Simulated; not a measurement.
# Quasiparticle gap of AsP (buckled honeycomb monolayer), part 2 of 2

Wanted: the fundamental gap of AsP (buckled honeycomb monolayer) with a many-body correction, and what it costs.

PBEsol, then G0W0 on it, plane waves, PAW. Known limits of the many-body steps: not at the basis limit; coarse mesh for a sheet; no spin-orbit coupling.

So far. Step 3 (Bands along the symmetry lines): The gap is indirect, with the least direct gap 0.47 eV higher.

## Step 4: G0W0 on the 6×6×1 mesh

G0W0 replaces the xc potential by the self-energy, built once from these orbitals. Only a window of levels is corrected, while the sums run over the empty bands that the input names. This step takes PAW set soft_1 files.

This step: G0W0 on PBEsol, plane waves, PAW; PAW set soft_1.

Input file input.yaml:

```yaml
crystal:
  lattice:
    - [3.4011980971, 0.0, 0.0]
    - [-1.7005990485, 2.9455239554, 0.0]
    - [0.0, 0.0, 25.8]
  atoms:
    - { symbol: P, position: [0.3333333333, 0.6666666667, 0.4744223159] }
    - { symbol: As, position: [0.6666666667, 0.3333333333, 0.5255776841] }
  periodic: [true, true, false]
kpoints:
  mp_grid: { grid: [6, 6, 1] }
hamiltonian:
  xc: pbesol
  pseudopotentials: { kind: paw, paw: { folder: soft_1 }, xc_functional: pbe }
scf:
  occupations: { method: fixed }
  convergence: { dr2_threshold: 1.0e-10 }
gw:
  n_empty_bands: 501
  ecut_chi: 90.0
  qp_bands: [v2, c2]
  qp_kpoints: band_edges
  screening: { model: contour_deformation }
```

On the command line:

```bash
$ dft run input.yaml --threads 4 --pin off --max-ram 17510MiB --backend cpu --events-out ev --progress --plain --runs-dir out
```

Numbers of over 12 decimals in the logs are rounded to 6 here.

The log of the run:

```text
[...]
Crystal: 2 atoms, lattice volume = 258.472 Å³
Basis set: ecut = 420 eV, 5091 PW (Γ)
Bands: 14, of which v1, the nominal top of the filled ones, is band 10 counted from 1 (9 counted from 0)
Symmetry: 6 space group operations
[...]
k-points: 7 of 36 (time reversal used)
[...]
SCF iter  12: F=-5552.786890 eV  HF=-5552.786890 eV  |F-HF|=2.27e-11  |Δ(HF+E_count)|=  5.37e-11  Δρ=3.11e-8  dr2=2.22e-11  ethr=1.00e-12  ⟨swp⟩=12.6  Hψ=680  notcnv=0
SCF 1 converged in 12 iterations: F = -5552.786890 eV  dr2 = 2.22e-11
[...]
G₀W₀ screening: q 1/7
[... further progress lines ...]
SCF converged after 12 iterations
Free energy (F): -5552.786890 eV
[...]
Internal energy: -5552.786890 eV  (E = F + TS)
E sigma→0 (E₀):  -5552.786890 eV
Fermi energy:    -5.702787 eV
[...]
--- Band table (eV; the first three rows and the last of 7) ---
  k-point 0: bands = [... 6 lower, -12.5692, -6.3483, -5.7028, -5.7028, -2.8130, -1.9221, -1.9221, -0.6891]
  k-point 1: bands = [... 6 lower, -12.4099, -8.1658, -6.4625, -6.1364, -3.1226, -1.1341 (-1.1341°), -0.8380, -0.1150]
  k-point 2: bands = [... 6 lower, -13.1472, -9.7482, -7.4391, -6.3118, -4.0253, -1.7660, -0.6995, 0.9998]
  k-point 6: bands = [... 6 lower, -15.2553, -10.7404, -7.7266, -7.6505, -3.7905, -0.7656, -0.6282, 2.5368]
  ° read free of the cell's end (the report's vacuum.weakly_bound_levels)
--- G₀W₀: contour deformation, 6 samples at zero and on the imaginary axis and 2 off it, 36 q-points, 501 empty bands' worth ---
  eigenvalues of the whole cell's RPA ε∞ on this k-mesh (on a slab, of 1 + 4πα/V) = 1.1409, 3.4809, 3.4809; static W/v taken at q = 0 is 0.510652
  gw.qp_kpoints: band_edges: 7 of 7 stored k-points solved, in 1 pass; an edge of the gap read off the rows below is read off those points alone
    ik  band        ε_KS         Σx   Σc(E_QP)       V_xc       Z   E_QP_lin       E_QP  E_QP is
     0     9     -5.7028   -16.5820     0.8662   -15.1834  0.7383    -6.2412    -6.2352  root
     0    10     -5.7028   -16.5820     0.8662   -15.1834  0.7383    -6.2412    -6.2352  root
     0    11     -2.8130    -9.8279    -4.0180   -14.5615  0.7476    -2.0836    -2.0975  root
     0    12     -1.9221    -9.3387    -4.2236   -14.2018  0.7129    -1.2726    -1.2827  root
     1     9     -6.4625   -16.4303     1.1078   -14.7706  0.7322    -7.0221    -7.0144  root
     1    10     -6.1364   -14.1416     1.4100   -11.9859  0.7205    -6.9001    -6.8821  root
     1    11     -3.1226    -9.0609    -3.7562   -13.4235  0.7380    -2.5053    -2.5161  root
     1    12     -1.1341    -9.4624    -4.5383   -14.6310  0.6970    -0.4938    -0.5039  root
     2     9     -7.4391   -16.5610     1.5402   -14.4357  0.7214    -8.0369    -8.0243  root
     2    10     -6.3118   -15.4330     1.3591   -13.4095  0.7174    -6.9898    -6.9762  root
     2    11     -4.0253    -8.2383    -3.3517   -12.0939  0.7496    -3.5157    -3.5213  root
     2    12     -1.7660    -6.7429    -4.0406   -11.2725  0.7317    -1.2662    -1.2770  root
     3     9     -7.8086   -16.6408     1.7047   -14.3359  0.7164    -8.4187    -8.4088  root
     3    10     -7.3118   -15.1891     1.6905   -12.8579  0.6984    -7.9737    -7.9525  root
     3    11     -3.7577    -8.3135    -3.6405   -12.4985  0.7484    -3.2061    -3.2132  root
     3    12     -2.4799    -7.3158    -3.5649   -11.3244  0.7295    -2.0356    -2.0363  root
     4     9     -8.2632   -15.9985     1.6927   -13.7386  0.7202    -8.8475    -8.8303  root
     4    10     -6.0052   -15.0486     1.3250   -13.0223  0.7217    -6.7206    -6.7065  root
     4    11     -2.6445    -8.3044    -3.6309   -12.4542  0.7311    -2.1229    -2.1257  root
     4    12     -1.8219    -8.6552    -4.1855   -13.4391  0.7130    -1.2129    -1.2234  root
     5     9     -8.7230   -15.9455     2.3191   -13.0082  0.6816    -9.3511    -9.3412  root
     5    10     -6.8185   -15.6671     1.5507   -13.4643  0.7103    -7.4871    -7.4705  root
     5    11     -2.9449    -7.7403    -3.5601   -11.7921  0.7355    -2.4454    -2.4533  root
     5    12     -1.9046    -7.8483    -4.0274   -12.4081  0.7267    -1.3601    -1.3723  root
     6     9     -7.7266   -16.0877     1.8849   -13.5692  0.7006    -8.3806    -8.3602  root
     6    10     -7.6505   -15.9848     2.0688   -13.2729  0.6828    -8.3089    -8.2936  root
     6    11     -3.7905    -7.4135    -3.3764   -11.2859  0.7439    -3.2888    -3.2945  root
     6    12     -0.7656    -7.2631    -4.2779   -12.0243  0.7250    -0.2699    -0.2823  root
```

Run time: 3.4 min. Hardware: 4 threads of Arm Neoverse V1, shared host; peak memory 4.3 GiB.

This step gave:

- bands summed: 511
- plane waves in the screening matrix: 513
- q-points in the mesh: 36
- G0W0 gap on the mesh: 2.714 eV
- k of the valence top: 0, 0, 0
- k of the conduction bottom: 0, 0.3333, 0
- starting gap on the mesh: 1.678 eV
- Z at the valence top: 0.7383
- Z at the conduction bottom: 0.7496
- least direct G0W0 gap on the computed points: 3.455 eV

The gap on the mesh goes from 1.68 eV to 2.71 eV, a correction of +1.04 eV. Between the two edge states, bare exchange in place of the xc potential would open the gap by 5.25 eV, and correlation takes back 4.22 eV.

Limits: finite bands, cutoff and mesh; coarse mesh for a sheet; no spin-orbit coupling. v1 is the top filled band, c1 the lowest empty one. Levels before and after the correction, in eV, zero at the valence-band top of each column:

```tsv
	conduction bottom	valence top
Kohn-Sham	1.68	0.00
G0W0	2.71	0.00
```

```tsv
	level	occupation	energy (eV)
Kohn-Sham	Γ v2-v1	2	0.000
Kohn-Sham	Γ c1	0	2.890
Kohn-Sham	Γ c2	0	3.781
Kohn-Sham	(0 0.333 0) v2	2	-1.736
Kohn-Sham	(0 0.333 0) v1	2	-0.609
Kohn-Sham	(0 0.333 0) c1	0	1.678
Kohn-Sham	(0 0.333 0) c2	0	3.937
G0W0	Γ v2-v1	2	0.000
G0W0	Γ c1	0	4.138
G0W0	Γ c2	0	4.952
G0W0	(0 0.333 0) v2	2	-1.789
G0W0	(0 0.333 0) v1	2	-0.741
G0W0	(0 0.333 0) c1	0	2.714
G0W0	(0 0.333 0) c2	0	4.958
```

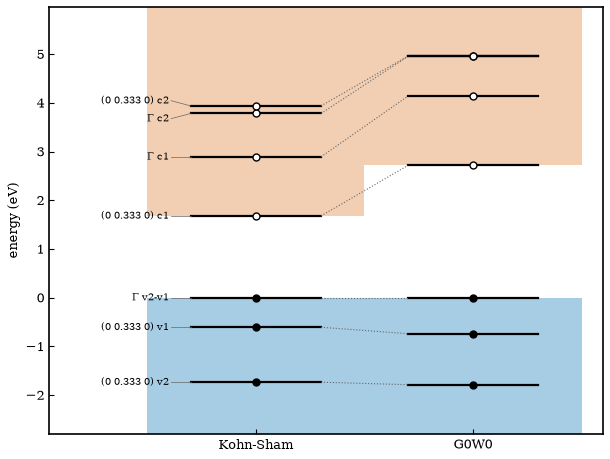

Levels before and after the correction. Shaded: valence and conduction bands. Filled marks are occupied levels, open marks empty ones.

How the two edges are built up, in eV (the quasiparticle level is the starting level plus Σx plus Σc less Vxc):

```tsv
run	edge	start	Σx	Σc	Vxc	Z	QP
G0W0	valence top	-5.70	-16.58	0.87	-15.18	0.74	-6.24
G0W0	conduction bottom	-4.03	-8.24	-3.35	-12.09	0.75	-3.52
```

## Step 5: What spin-orbit coupling does to the gap

The many-body steps leave out spin-orbit coupling, so its effect is taken from a two-component run, with twice the bands.

This step: DFT, PBEsol with spin-orbit coupling, plane waves, PAW; PAW set soft_1.

Input file input.yaml:

```yaml
crystal:
  lattice:
    - [3.4011980971, 0.0, 0.0]
    - [-1.7005990485, 2.9455239554, 0.0]
    - [0.0, 0.0, 25.8]
  atoms:
    - { symbol: P, position: [0.3333333333, 0.6666666667, 0.4744223159] }
    - { symbol: As, position: [0.6666666667, 0.3333333333, 0.5255776841] }
  periodic: [true, true, false]
kpoints:
  mp_grid: { grid: [9, 9, 1] }
  band_path:
    path:
      - [0, 0, 0]
      - [0.5, 0, 0]
      - [0.3333333333333, 0.3333333333333, 0]
      - [0, 0, 0]
    npoints: 10
hamiltonian:
  xc: pbesol
  pseudopotentials: { kind: paw_fr, paw: { folder: soft_1 }, xc_functional: pbe }
scf:
  occupations: { method: fixed }
  n_extra_bands: 8
magnetization:
  noncollinear: true
  spin_orbit: true
output:
  eigenvalues: true
  forces: true
  stress: true
  write_density: true
  write_potential: true
  elf: true
  volumetric_format: npy
```

The log of the run:

```text
[...]
non-collinear run that drives no moment, with spin-orbit: no starting moment large enough to seed its density (crystal.atoms[].spin), no starting occupations that ask for one, no magnetisation constraint and no magnetic field, so the semilocal B_xc is pinned to zero
Crystal: 2 atoms, lattice volume = 258.472 Å³
Basis set: ecut = 420 eV, 5091 PW (Γ), exchange–correlation on 48×48×360 points (8 copies of the dense FFT grid, shifted against one another)
Bands: 28, of which v1, the nominal top of the filled ones, is band 20 counted from 1 (19 counted from 0)
Symmetry: 6 space group operations + 6 with time reversal
[...]
k-points: 12 of 81 (time reversal used)
Projection manifold: j_resolved (fully-relativistic pseudo-atomic orbitals)
[...]
SCF iter  10: F=-5552.935067 eV  HF=-5552.935067 eV  |F-HF|=8.23e-9  |Δ(HF+E_count)|=   2.17e-8  Δρ=7.73e-7  dr2=8.99e-9  dr2_m=0.00e0 (ungated)  ethr=5.00e-10  |M|=0.00e0 ∫|m|=0.00e0 μB  |m|>n=0.0e0 m-floor=0.0e0 τ_xc=0.0e0  ⟨swp⟩=11.2  Hψ=2142  notcnv=0
SCF 1 converged in 10 iterations: F = -5552.935067 eV  dr2 = 8.99e-9
[...]
SCF converged after 10 iterations
Magnetization: |M| = 0.0000 μB,  M = (+0.0000, +0.0000, +0.0000) μB
Absolute magnetization: 0.0000 μB (∫|m|)
  site 0: m = (+0.0000, +0.0000, +0.0000) μB, |m| = 0.0000 μB  (R = 0.98 Å)
  site 1: m = (+0.0000, +0.0000, +0.0000) μB, |m| = 0.0000 μB  (R = 0.98 Å)
Free energy (F): -5552.935067 eV
[...]
Internal energy: -5552.935067 eV  (E = F + TS)
E sigma→0 (E₀):  -5552.935067 eV
Fermi energy:    -5.647749 eV
[...]
--- Forces (eV/Å), atoms counted from 1 ---
  atom   1  P      0.00000000     0.00000000     0.00089651
  atom   2  As    -0.00000000    -0.00000000    -0.00090496
  max |Σ_I F_I| component: 8.45e-6 eV/Å
--- 2D stress c σ (N/m, compression-positive) ---
        0.015410      -0.000000       0.000000
        0.000000       0.015410       0.000000
        0.000000       0.000000       0.000000
  P = ½ c Tr σ = 0.0154 N/m
--- Band table (eV; the first three rows and the last of 12) ---
  k-point 0: bands = [... 16 lower, -5.7812, -5.7812, -5.6477, -5.6477, -2.8290, -2.8290, -2.0084 (-2.0084°), -2.0084 (-2.0084°), ... 4 higher]
  k-point 1: bands = [... 16 lower, -6.2779, -6.2637, -6.0949, -6.0944, -2.6773, -2.6600, -1.5491 (-1.5491°), -1.4995 (-1.4995°), ... 4 higher]
  k-point 2: bands = [... 16 lower, -6.8541, -6.8481, -6.0713, -6.0419, -3.6201, -3.5925, -0.9301 (-0.9301°), -0.8812 (-0.8811°), ... 4 higher]
  k-point 11: bands = [... 16 lower, -7.7719, -7.7317, -7.6676, -7.6342, -3.8310, -3.7743, -0.8254, -0.7404, ... 4 higher]
  ° read free of the cell's end (the report's vacuum.weakly_bound_levels)
```

Elapsed: 16 s, on 4 threads; peak memory 0.99 GiB; 60 s of CPU time.

Numbers from this step:

```
filled bands                    : 20
gap                             : 1.588 eV
valence top at                  : Γ
conduction bottom at            : k = (0.000, 0.333, 0.000)
least direct gap                : 2.101 eV
cell height                     : 25.80 Å
thickness between outer atoms   : 1.320 Å
ionisation potential (top face) : 5.414 eV
electron affinity (top face)    : 3.826 eV
```

The gap stands −0.09 eV against PBEsol.

With spin-orbit coupling the PBEsol gap goes from 1.678 eV to 1.588 eV, a change of −0.089 eV, read at the same corners and edge points and on the mesh. Added to the G0W0 gap, 2.714 eV, it gives 2.624 eV.

## Step 6: Outcome

* PBEsol gap: 1.68 eV, indirect
* G0W0 gap on the mesh: 2.71 eV, from k = Γ to k = (0.000, 0.333, 0.000)
* with the spin-orbit change: 2.62 eV
* GW settings: 6×6×1 mesh, 501 empty bands, screening to 90 eV, PAW set soft_1 files
* known limits: not at the basis limit; coarse mesh for a sheet

In words: The correction moves the gap on the mesh from 1.68 eV to 2.71 eV (+1.04 eV): the valence edge shifts by −0.53 eV and the conduction edge by +0.50 eV on the run's own scale; in a sheet such absolute shifts are far from their band limit. Z is 0.74 and 0.75 at the edges, as usual for well-defined quasiparticles. The GW step took 3.4 min, about 94 times the 2.2 s of the PBEsol step. The run is at finite bands, cutoff and mesh; with a second rung (511 bands and 90 eV gave 2.71 eV, 930 bands and 135 eV 2.78 eV), a line in one over the bands estimates the limit at 2.85 eV on this mesh. The mesh in the plane is coarse for a sheet; gap and any exciton binding can still move on denser ones.

[Paths, hosts, dates, memory and timing lines, banners, echoed tables and standing remarks are left out of the program output.]

[Logs are printed without paths, hosts, clocks, repeated set-up lines and the standing remarks that a program may print on its own settings, such as how far it seeks lower states.]

[Runs of the session that timed out or met a known fault of the program may be left out.]

[Cells called generated may have been cut or substituted from an entry of the Crystallography Open Database or the Materials Project.]

[Hosts, paths, dates, database ids (printed as entryN), source tags and the programs' standing remarks are cut or masked in the printed files.]
